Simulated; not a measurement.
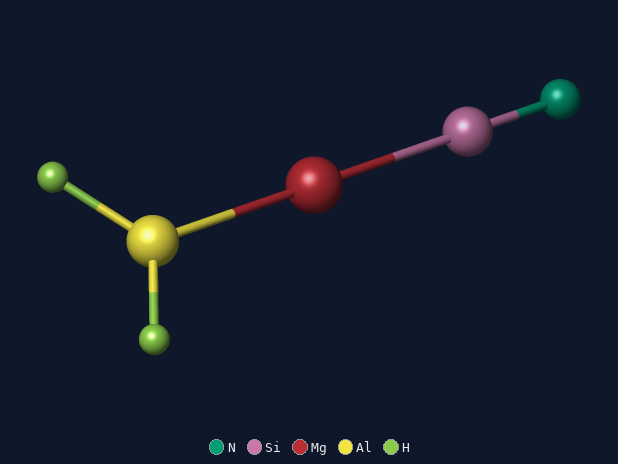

Ball-and-stick drawing of a structure. Every bond is drawn as one stick, whatever its order.

Description:

Formula AlH2MgNSi. All atoms lie on one plane. Coordination: 1 Si linear; 1 Mg linear; 1 Al trigonal planar.

More results for the same structure follow; atom numbers are the same in all pictures, views and colours differ. The geometry was computed by an optimisation with PBE0-D4/def2-TZVP. No frequency run is at hand to confirm it as a minimum.

### Shape

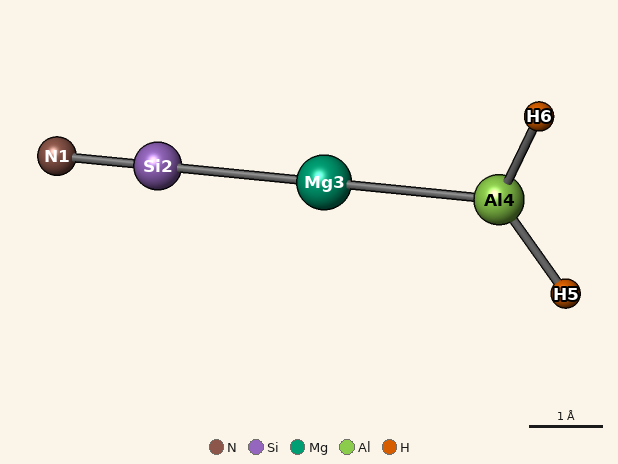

Numbered structure. No frequency run is at hand to confirm it as a minimum.

Give the bond lengths.

```csv
bond,length (Å)
N1–Si2,1.568
Si2–Mg3,2.590
Mg3–Al4,2.722
Al4–H5,1.593
Al4–H6,1.593
```

### Electronic properties

No frequency run is at hand to confirm it as a minimum. Level of theory: RKS PBE0-D4/def2-TZVPP.

Question: Give the HOMO energy (Kohn–Sham orbital) at this level.

Answer: −6.82 eV.

Question: Estimate the LUMO energy (Kohn–Sham orbital).

Answer: −3.16 eV.

### Charges

The questions are on Mulliken charges. No frequency run is at hand to confirm it as a minimum. Method: RKS PBE0-D4/def2-TZVP.

List the Mulliken charges.

```json
{"atom": "N1", "value (e)": "−0.44"}
{"atom": "Si2", "value (e)": "−0.02"}
{"atom": "Mg3", "value (e)": "0.42"}
{"atom": "Al4", "value (e)": "0.23"}
{"atom": "H5", "value (e)": "−0.09"}
{"atom": "H6", "value (e)": "−0.09"}
```

### Dipole moment

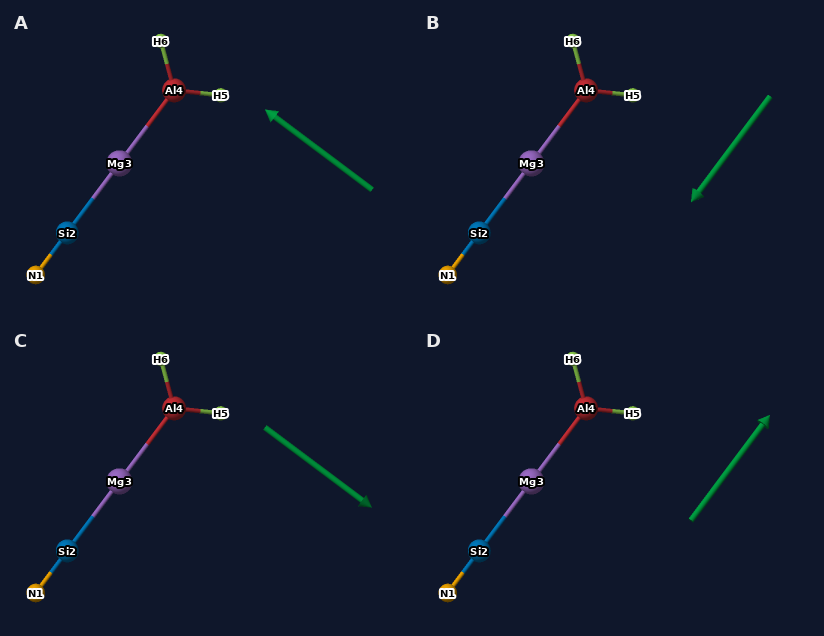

The same molecule four times, each with an arrow. No frequency run is at hand to confirm it as a minimum. Level of theory: RKS PBE0-D4/def2-TZVP.

Question: Which arrow points along the dipole moment, from the negative to the positive end?

Answer: D. The dipole moment is 7.27 D; it points from the side of N1 to the side of H5, H6 (the outermost atoms at the two ends).

Mulliken values depend strongly on the basis set and can even reverse the polarity of a bond.

Wall times with 6 atoms in the input: PBE0-D4/def2-TZVPP, 3.9 s; PBE0-D4/def2-TZVP, 30 s. They ran on 2 threads of AMD EPYC 7R43. Launch command: `dft run in.yaml --threads 2 --pin off --events-out ev --progress --plain --max-ram 4352MiB`. This isn't a like-for-like benchmark. The hosts were shared, and the program was a development build.
